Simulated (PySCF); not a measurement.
# C$_{5}$H$_{2}$F$_{2}$N$_{2}$ (SMILES N#C/C=C(\C#N)C(F)F): what the fields show

```yaml
atoms:
  - { symbol: N, position_ang: [3.3484, -0.2804, -0.1585] }
  - { symbol: C, position_ang: [2.2200, -0.4745, -0.1843] }
  - { symbol: C, position_ang: [0.8378, -0.7420, -0.2245] }
  - { symbol: C, position_ang: [-0.0881, 0.1612, 0.1356] }
  - { symbol: C, position_ang: [0.2446, 1.4669, 0.5702] }
  - { symbol: N, position_ang: [0.4926, 2.5248, 0.9298] }
  - { symbol: C, position_ang: [-1.5701, -0.1401, 0.0861] }
  - { symbol: F, position_ang: [-1.7916, -1.4561, -0.1183] }
  - { symbol: F, position_ang: [-2.1486, 0.5150, -0.9472] }
  - { symbol: H, position_ang: [0.5500, -1.7318, -0.5568] }
  - { symbol: H, position_ang: [-2.0896, 0.1596, 1.0117] }
```

Geometry: GFN2-xTB.

These are results of PBE0/pcSseg-1, SCF density, gas phase, non-relativistic in PySCF 2.14.0, not measurements.

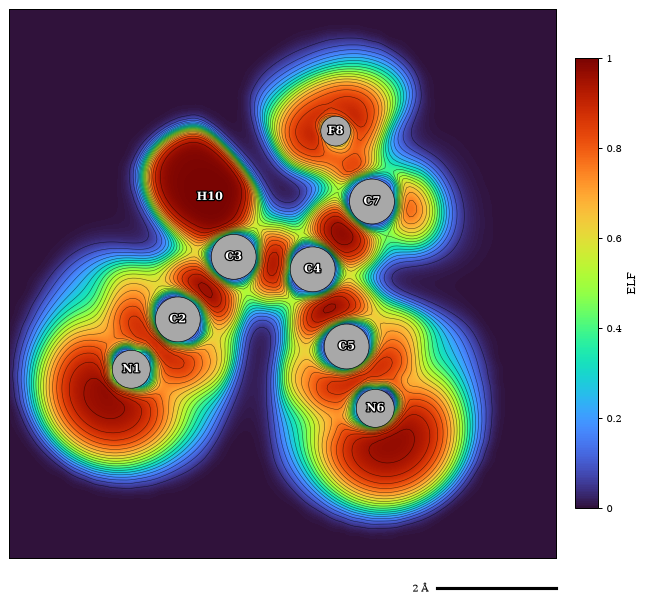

Figure 1. ELF on the plane of atoms C4, C3 and H10. Grey discs cover the atomic cores.

Q: What do the fields say about this system?

A: The plane passes through N, C, F and H nuclei. C–N (1.14 Å): the ELF peaks at about 0.85 between the atoms: a multiple bond. C–C (1.34 Å): the ELF peaks at about 0.95 between the atoms; a short, multiple covalent bond. C–F (1.35 Å): the ELF peaks at about 0.85 between the atoms (a shared but strongly polarised pair). C–H (1.08 Å): the ELF climbs to about 1 towards the hydrogen, as it does in any bond to H; an ordinary covalent bond to hydrogen. C–C (1.41 Å): the ELF peaks at about 0.95 between the atoms; a covalent bond. The ELF also peaks beside N6, N1 and F8, away from the bonds: lone-pair regions.

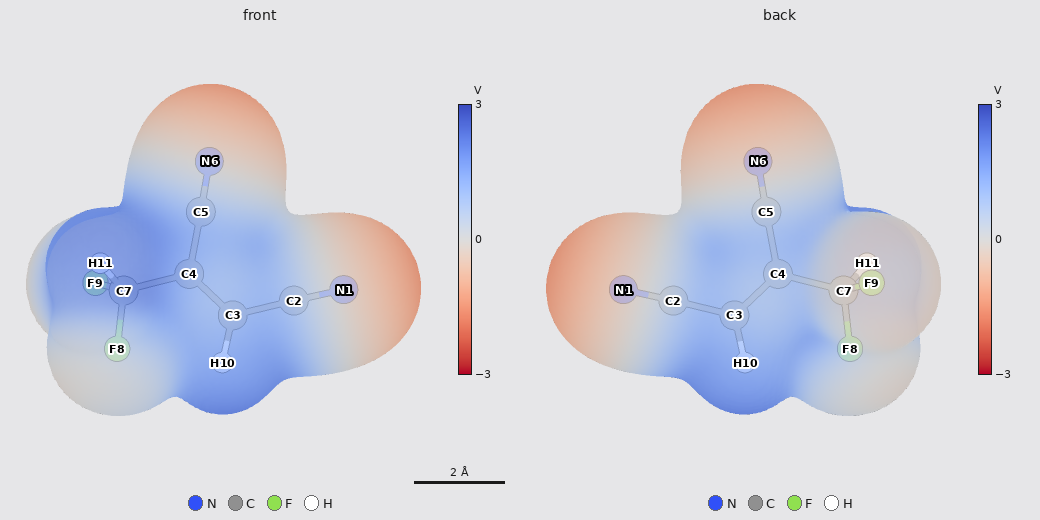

Figure 2. The electrostatic potential painted on the density surface at 0.002 e/bohr³, seen from the front and from behind; red is negative and blue positive.

Q: Which sites attract a positive test charge, and which a negative one?

A: A positive charge is drawn to the negative regions and a negative charge to the positive ones. The most negative region (about −1.4 V) lies over N1 and N6, the most positive (about +2.1 V) over the C and H atoms.

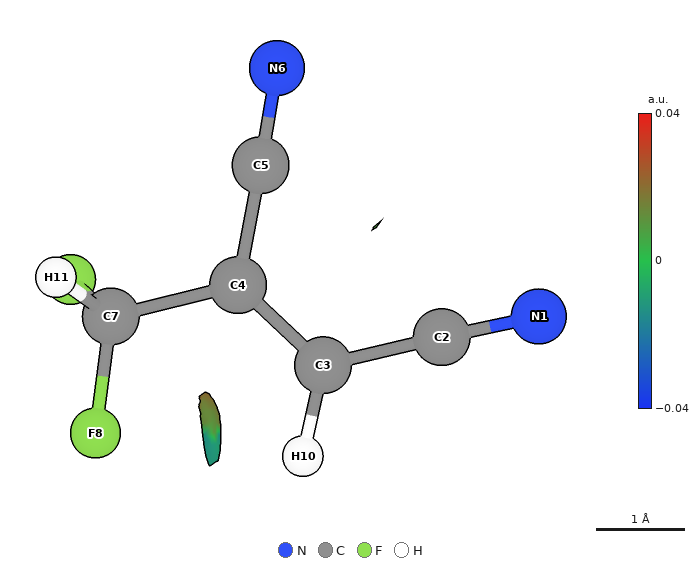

Figure 3. Non-covalent interaction (NCI) plot: the surface where the reduced density gradient is 0.6, for densities under 0.05 a.u., coloured by sign(λ₂)ρ; seen across its widest extent.

Q: What holds or crowds the atoms apart from the covalent bonds?

A: Between C3 and H10 on one side and F8 and C7 on the other: a weak contact, attractive (blue-green) on one side and crowded (olive to red) on the other.

Cost: the PBE0/pcSseg-1 NMR shielding run behind this (11 atoms in its input) took 22 s on one thread of Arm Neoverse V1, with a peak memory of 0.72 GiB. The host was shared with other jobs.
